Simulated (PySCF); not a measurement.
```xyz
4
charge 0, multiplicity 1
Al   -0.8396   -0.3164   -0.4747
H    -0.5441    0.2219   -1.9256
H    -0.8435   -1.8355   -0.0571
Cl   -1.2613    1.0980    1.0153
```

Work out the structure from the coordinates.

Formula AlClH₂. This geometry has C2v symmetry. All atoms lie on one plane. Coordination: 1 Al trigonal planar.

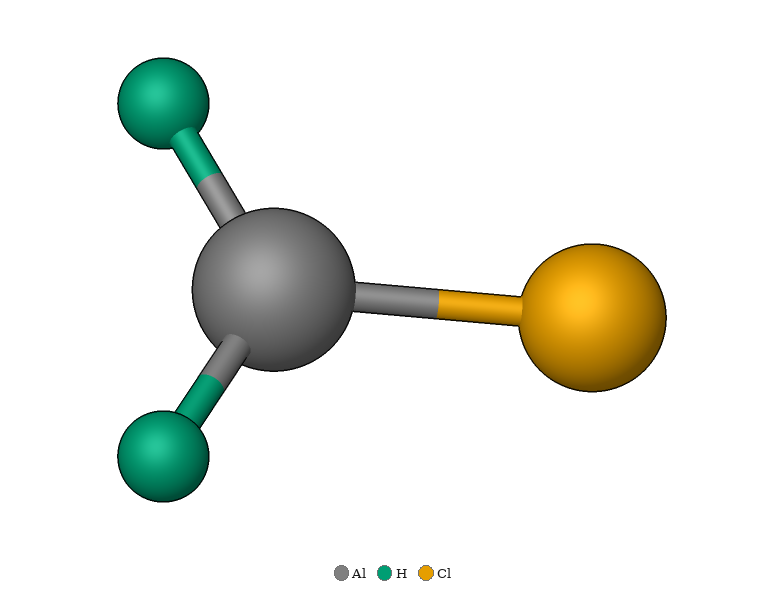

Source: calculation with PySCF.

Timing: the PBE0-D4/def2-TZVP vibrational analysis behind this (4 atoms in its input) needed 8.3 s of wall time on 4 threads of AMD EPYC 9B45. The host was shared with other jobs, which can slow a run.
